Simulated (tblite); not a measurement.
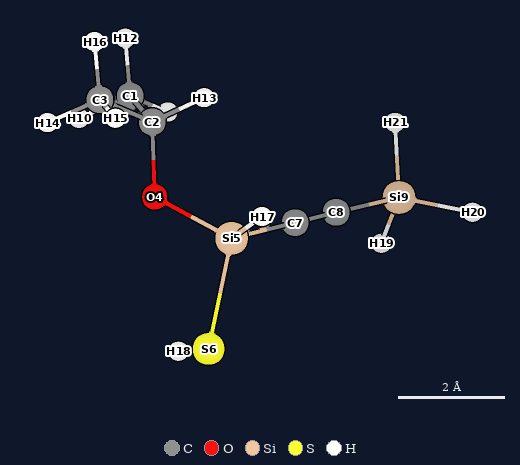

*The input geometry (ball-and-stick view, seen at a tilt; atoms are numbered from 1 in the order of the input).*

Run report: C5H12OSSi2, geometry relaxation (part 1 of 2)

System: C5H12OSSi2.
Method: GFN2-xTB geometry optimisation, gas phase (tblite 0.8.0).

It belongs to a series of runs on one base structure; here: O replaced by S.

**What the program printed**
```
step      E/eV     max force
  0    -751.13898    1.657
  1    -751.21265    1.074
  2    -751.21727    2.048
  3    -751.25392    0.373
  4    -751.26196    0.282
  5    -751.26956    0.231
  6    -751.27309    0.188
  7    -751.27825    0.164
  8    -751.28218    0.178
  9    -751.28627    0.141
 10    -751.28909    0.147
 11    -751.29109    0.110
 12    -751.29245    0.091
 13    -751.29363    0.091
 14    -751.29487    0.105
 15    -751.29628    0.117
 16    -751.29779    0.095
 17    -751.29923    0.087
 18    -751.30038    0.075
 19    -751.30115    0.050
 20    -751.30168    0.047
 21    -751.30215    0.053
 22    -751.30267    0.058
 23    -751.30329    0.055
 24    -751.30393    0.050
 25    -751.30443    0.047
 26    -751.30485    0.057
 27    -751.30534    0.058
 28    -751.30599    0.071
 29    -751.30674    0.067
 30    -751.30739    0.052
 31    -751.30786    0.047
 32    -751.30825    0.042
 33    -751.30864    0.039
 34    -751.30898    0.040
 35    -751.30924    0.032
 36    -751.30952    0.039
 37    -751.30992    0.055
 38    -751.31049    0.069
 39    -751.31113    0.055
 40    -751.31167    0.047
 41    -751.31213    0.053
 42    -751.31263    0.060
 43    -751.31322    0.065
 44    -751.31379    0.057
 45    -751.31428    0.047
 46    -751.31473    0.051
 47    -751.31515    0.056
 48    -751.31549    0.037
 49    -751.31573    0.028
 50    -751.31593    0.030
 51    -751.31615    0.044
 52    -751.31641    0.045
 53    -751.31663    0.026
 54    -751.31680    0.034
 55    -751.31694    0.037
 56    -751.31708    0.043
 57    -751.31725    0.031
 58    -751.31756    0.032
 59    -751.31774    0.044
 60    -751.31807    0.049
 61    -751.31830    0.034
 62    -751.31849    0.027
 63    -751.31868    0.039
 64    -751.31898    0.070
 65    -751.31940    0.083
 66    -751.31977    0.062
 67    -751.31981    0.093
 68    -751.32012    0.026
 69    -751.32022    0.021
 70    -751.32040    0.022
 71    -751.32052    0.020
 72    -751.32063    0.022
 73    -751.32071    0.020
 74    -751.32081    0.021
 75    -751.32097    0.030
 76    -751.32120    0.033
 77    -751.32143    0.037
 78    -751.32164    0.041
 79    -751.32186    0.041
 80    -751.32220    0.043
 81    -751.32269    0.056
 82    -751.32302    0.111
 83    -751.32358    0.037
 84    -751.32381    0.028
 85    -751.32402    0.033
 86    -751.32423    0.043
 87    -751.32461    0.056
 88    -751.32498    0.052
 89    -751.32534    0.042
 90    -751.32566    0.037
 91    -751.32601    0.041
 92    -751.32636    0.070
 93    -751.32651    0.104
 94    -751.32711    0.041
 95    -751.32764    0.041
 96    -751.32835    0.042
 97    -751.32871    0.045
 98    -751.32905    0.066
 99    -751.32946    0.056
100    -751.32982    0.052
101    -751.33013    0.033
102    -751.33031    0.043
103    -751.33046    0.034
104    -751.33064    0.031
105    -751.33088    0.037
106    -751.33106    0.036
107    -751.33113    0.094
108    -751.33123    0.033
109    -751.33133    0.033
110    -751.33151    0.047
111    -751.33162    0.034
112    -751.33175    0.028
113    -751.33185    0.018
114    -751.33192    0.040
115    -751.33203    0.023
116    -751.33212    0.018
117    -751.33228    0.023
118    -751.33235    0.025
119    -751.33247    0.024
120    -751.33258    0.027
121    -751.33273    0.029
122    -751.33290    0.028
123    -751.33306    0.026
124    -751.33316    0.031
125    -751.33314    0.067
126    -751.33329    0.021
127    -751.33335    0.020
128    -751.33356    0.015
129    -751.33361    0.013
130    -751.33365    0.015
131    -751.33367    0.022
132    -751.33372    0.019
133    -751.33378    0.018
134    -751.33382    0.011
135    -751.33385    0.013
136    -751.33388    0.014
137    -751.33392    0.014
138    -751.33396    0.012
139    -751.33399    0.011
140    -751.33402    0.012
141    -751.33405    0.011
142    -751.33408    0.013
143    -751.33410    0.015
144    -751.33413    0.015
145    -751.33416    0.012
146    -751.33419    0.012
147    -751.33422    0.013
148    -751.33424    0.013
149    -751.33427    0.016
150    -751.33431    0.019
151    -751.33439    0.027
152    -751.33449    0.028
153    -751.33464    0.034
154    -751.33480    0.027
155    -751.33496    0.028
156    -751.33513    0.024
157    -751.33532    0.028
158    -751.33550    0.030
159    -751.33572    0.029
160    -751.33601    0.031
161    -751.33635    0.030
162    -751.33661    0.034
163    -751.33678    0.035
164    -751.33684    0.043
165    -751.33712    0.051
166    -751.33737    0.059
167    -751.33782    0.043
168    -751.33801    0.025
169    -751.33815    0.030
170    -751.33825    0.033
171    -751.33836    0.033
172    -751.33845    0.026
173    -751.33857    0.028
174    -751.33866    0.032
175    -751.33874    0.027
176    -751.33882    0.019
177    -751.33890    0.020
178    -751.33897    0.026
179    -751.33903    0.023
180    -751.33910    0.017
181    -751.33918    0.021
182    -751.33926    0.020
183    -751.33933    0.023
184    -751.33939    0.019
185    -751.33945    0.021
186    -751.33951    0.020
187    -751.33959    0.022
188    -751.33968    0.026
189    -751.33980    0.027
190    -751.33993    0.026
191    -751.34004    0.026
192    -751.34015    0.022
193    -751.34025    0.027
194    -751.34037    0.028
195    -751.34051    0.024
196    -751.34066    0.027
197    -751.34074    0.021
198    -751.34083    0.028
199    -751.34092    0.019
200    -751.34099    0.018
201    -751.34104    0.014
202    -751.34107    0.012
203    -751.34110    0.014
204    -751.34112    0.014
205    -751.34115    0.012
206    -751.34117    0.010
207    -751.34119    0.009
```

**Trajectory as extended XYZ (Å, eV, eV/Å), 11 of the 208 frames kept, from step=0 to step=207**
```
21
Properties=species:S:1:pos:R:3:forces:R:3 step=0 energy=-751.13898
C    -1.7036    1.3230   -0.3772   -0.4000   0.5980  -0.1260
C    -1.7190   -0.1148    0.1042    0.0100  -0.0520   0.0660
C    -3.1318   -0.6577    0.1983   -0.9440   0.2010  -0.1460
O    -0.9989   -0.9086   -0.8377    1.1560  -0.3840   1.1230
Si    0.4042   -1.6850   -0.3630   -0.9130   0.6410  -0.0770
S     1.0319   -2.8811   -2.0269   -0.0350   0.1510  -0.1120
C     1.7844   -0.4794    0.0217   -0.4840  -0.3490  -0.0540
C     2.6735    0.3000    0.2749    0.4010   0.3460   0.0830
Si    4.0520    1.4988    0.6409    0.1920   0.3410   0.2230
H    -2.1436    1.3993   -1.3781    0.0480  -0.1320   0.2230
H    -0.6911    1.7069   -0.4422    0.1290  -0.0530   0.1000
H    -2.2861    1.9708    0.2980    0.2650  -0.3190  -0.2180
H    -1.2747   -0.1544    1.1281    0.0660  -0.1120  -0.6240
H    -3.6168   -0.6473   -0.7927    0.2430   0.1100   0.3820
H    -3.1432   -1.6862    0.5386    0.1520  -0.1210   0.0960
H    -3.7513   -0.0611    0.8987    0.4510  -0.2690  -0.4280
H     0.1215   -2.5584    0.7919    0.1690   0.1380  -0.3250
H     1.1047   -1.8717   -2.8953   -0.0320  -0.1560   0.1130
H     4.6776    1.9745   -0.6137   -0.1990  -0.1720   0.1660
H     5.0911    0.8613    1.4903   -0.3330   0.0430  -0.2190
H     3.5100    2.6882    1.3719    0.0580  -0.4510  -0.2470
21
Properties=species:S:1:pos:R:3:forces:R:3 step=21 energy=-751.30215
C    -1.7041    1.3421   -0.3948    0.0050   0.0260  -0.0100
C    -1.7288   -0.0885    0.1306   -0.0130   0.0090  -0.0010
C    -3.1399   -0.6602    0.1762   -0.0380  -0.0070   0.0050
O    -0.9459   -0.9093   -0.7089    0.0110  -0.0110   0.0090
Si    0.4222   -1.6709   -0.3222    0.0030   0.0240   0.0100
S     0.9695   -2.8416   -2.0346   -0.0160   0.0060  -0.0140
C     1.7777   -0.4664    0.0582    0.0320  -0.0020   0.0000
C     2.6699    0.3209    0.2840    0.0020  -0.0110  -0.0090
Si    4.0454    1.5050    0.6410   -0.0050  -0.0040  -0.0010
H    -2.1370    1.3874   -1.3908   -0.0010  -0.0440  -0.0100
H    -0.6804    1.7042   -0.4449    0.0400  -0.0340   0.0050
H    -2.2709    1.9917    0.2664   -0.0210  -0.0180   0.0090
H    -1.3011   -0.1031    1.1423    0.0070   0.0070  -0.0050
H    -3.5839   -0.6391   -0.8155    0.0120   0.0090  -0.0150
H    -3.1096   -1.6912    0.5183    0.0120  -0.0260   0.0030
H    -3.7587   -0.0842    0.8578   -0.0060   0.0350  -0.0020
H     0.2890   -2.6208    0.7732   -0.0240  -0.0290   0.0050
H     1.0592   -1.8411   -2.8964   -0.0260   0.0230   0.0070
H     4.6270    1.9291   -0.6330    0.0070   0.0110  -0.0180
H     5.0300    0.8100    1.4695    0.0200  -0.0030   0.0170
H     3.4616    2.6429    1.3543    0.0020   0.0370   0.0170
21
Properties=species:S:1:pos:R:3:forces:R:3 step=41 energy=-751.31213
C    -1.6764    1.3130   -0.4125    0.0060  -0.0080  -0.0200
C    -1.7334   -0.0995    0.1558    0.0110  -0.0130   0.0070
C    -3.1522   -0.6551    0.1675   -0.0020  -0.0040  -0.0040
O    -0.9350   -0.9404   -0.6448    0.0020  -0.0100   0.0110
Si    0.4441   -1.6900   -0.2819    0.0040  -0.0290  -0.0160
S     0.9195   -2.7651   -2.0795    0.0340   0.0070   0.0060
C     1.8103   -0.4955    0.1037   -0.0410  -0.0050  -0.0110
C     2.6930    0.3081    0.3094    0.0110  -0.0040  -0.0100
Si    4.0555    1.5159    0.6391    0.0120   0.0220   0.0220
H    -2.0702    1.3059   -1.4251   -0.0090   0.0390  -0.0350
H    -0.6465    1.6604   -0.4414    0.0170  -0.0110   0.0150
H    -2.2636    1.9948    0.1960   -0.0110  -0.0260   0.0080
H    -1.3341   -0.0981    1.1782    0.0080   0.0160   0.0290
H    -3.5597   -0.6552   -0.8399    0.0050   0.0200  -0.0230
H    -3.1462   -1.6793    0.5321    0.0000   0.0070   0.0330
H    -3.7841   -0.0488    0.8098   -0.0170  -0.0070   0.0070
H     0.3270   -2.6879    0.7748   -0.0010   0.0250  -0.0270
H     0.8901   -1.7189   -2.8913   -0.0240  -0.0080   0.0110
H     4.6272    1.9465   -0.6377   -0.0090  -0.0170  -0.0180
H     5.0555    0.8481    1.4722    0.0170  -0.0120   0.0060
H     3.4702    2.6583    1.3462   -0.0150   0.0170   0.0100
21
Properties=species:S:1:pos:R:3:forces:R:3 step=62 energy=-751.31849
C    -1.6412    1.2870   -0.4216    0.0010  -0.0010  -0.0080
C    -1.7305   -0.1187    0.1608   -0.0060   0.0080   0.0060
C    -3.1615   -0.6440    0.1638    0.0010  -0.0040  -0.0020
O    -0.9385   -0.9815   -0.6235   -0.0250  -0.0080   0.0050
Si    0.4633   -1.6967   -0.2760   -0.0120   0.0070  -0.0080
S     0.9979   -2.6941   -2.1010   -0.0190   0.0040  -0.0080
C     1.7971   -0.4771    0.1353    0.0110   0.0050   0.0120
C     2.6910    0.3144    0.3404   -0.0010   0.0070   0.0140
Si    4.0560    1.5254    0.6495   -0.0010   0.0080   0.0050
H    -1.9928    1.2752   -1.4503    0.0110   0.0130  -0.0120
H    -0.6080    1.6267   -0.4068   -0.0040   0.0020  -0.0030
H    -2.2531    1.9766    0.1534    0.0150  -0.0170   0.0150
H    -1.3452   -0.1118    1.1892    0.0200   0.0050   0.0010
H    -3.5456   -0.6753   -0.8527    0.0080  -0.0100  -0.0070
H    -3.1852   -1.6491    0.5770   -0.0100  -0.0090  -0.0110
H    -3.7978    0.0006    0.7642    0.0190  -0.0010   0.0020
H     0.3674   -2.7239    0.7511   -0.0020  -0.0010   0.0110
H     0.6743   -1.6931   -2.9050   -0.0090  -0.0160  -0.0070
H     4.5958    1.9252   -0.6523    0.0080   0.0060   0.0190
H     5.0714    0.8775    1.4818   -0.0020  -0.0100  -0.0180
H     3.4764    2.6738    1.3532   -0.0040   0.0130  -0.0090
21
Properties=species:S:1:pos:R:3:forces:R:3 step=83 energy=-751.32358
C    -1.5865    1.2761   -0.4117   -0.0030  -0.0100   0.0000
C    -1.7099   -0.1365    0.1488   -0.0130   0.0090   0.0050
C    -3.1464   -0.6425    0.1426   -0.0200   0.0020   0.0020
O    -0.9367   -1.0072   -0.6430    0.0100   0.0090   0.0090
Si    0.4787   -1.6921   -0.2885    0.0110  -0.0060  -0.0190
S     0.9866   -2.6952   -2.1154    0.0100   0.0040  -0.0120
C     1.7850   -0.4444    0.1274    0.0170   0.0130   0.0130
C     2.6526    0.3689    0.3587    0.0150  -0.0120  -0.0100
Si    4.0328    1.5617    0.6755   -0.0040  -0.0080  -0.0090
H    -1.9379    1.2980   -1.4411   -0.0060  -0.0110   0.0190
H    -0.5428    1.5838   -0.3942   -0.0250   0.0130   0.0130
H    -2.1778    1.9690    0.1815    0.0320  -0.0140  -0.0120
H    -1.3280   -0.1496    1.1789    0.0180   0.0100  -0.0110
H    -3.5232   -0.6768   -0.8766    0.0010   0.0210  -0.0020
H    -3.1840   -1.6465    0.5582   -0.0110  -0.0030  -0.0010
H    -3.7757    0.0121    0.7385   -0.0160   0.0000  -0.0060
H     0.3992   -2.7054    0.7531   -0.0040  -0.0170   0.0310
H     0.4049   -1.8135   -2.9126   -0.0060  -0.0180  -0.0200
H     4.5844    1.9551   -0.6222    0.0110   0.0080  -0.0030
H     5.0315    0.8751    1.4970   -0.0010   0.0120   0.0030
H     3.4844    2.7266    1.3757   -0.0150  -0.0020   0.0110
21
Properties=species:S:1:pos:R:3:forces:R:3 step=104 energy=-751.33064
C    -1.5335    1.2696   -0.3816    0.0100  -0.0120   0.0130
C    -1.6897   -0.1501    0.1489    0.0030  -0.0230   0.0030
C    -3.1374   -0.6219    0.1083   -0.0050  -0.0010   0.0010
O    -0.9237   -1.0218   -0.6498    0.0030   0.0060  -0.0120
Si    0.5080   -1.6871   -0.3173   -0.0030  -0.0080   0.0170
S     0.9792   -2.7114   -2.1439   -0.0100   0.0050  -0.0110
C     1.8205   -0.4353    0.0682   -0.0200  -0.0180   0.0020
C     2.6842    0.3786    0.3106    0.0110   0.0040   0.0010
Si    4.0162    1.6041    0.6976   -0.0010   0.0180   0.0060
H    -1.9213    1.3263   -1.3957    0.0140   0.0170  -0.0030
H    -0.4808    1.5410   -0.3904    0.0200   0.0060  -0.0100
H    -2.0735    1.9690    0.2489   -0.0300   0.0080   0.0050
H    -1.3220   -0.1930    1.1828    0.0210   0.0040   0.0020
H    -3.5018   -0.5955   -0.9153   -0.0180  -0.0060  -0.0090
H    -3.2052   -1.6429    0.4758   -0.0040   0.0000  -0.0050
H    -3.7580    0.0193    0.7268   -0.0110   0.0120   0.0040
H     0.4377   -2.6676    0.7617    0.0120   0.0020  -0.0200
H     0.0880   -2.0834   -2.8958    0.0090  -0.0100   0.0260
H     4.6110    2.0579   -0.5607   -0.0020  -0.0050  -0.0030
H     5.0048    0.9355    1.5462   -0.0050   0.0100  -0.0040
H     3.3883    2.7257    1.4051    0.0080  -0.0080  -0.0010
```

Timing: the GFN2-xTB geometry optimisation behind this (21 atoms in its input) took 3.8 s of wall time on one thread of Arm Neoverse N1, with a peak memory of 0.18 GiB. The host was shared with other jobs.
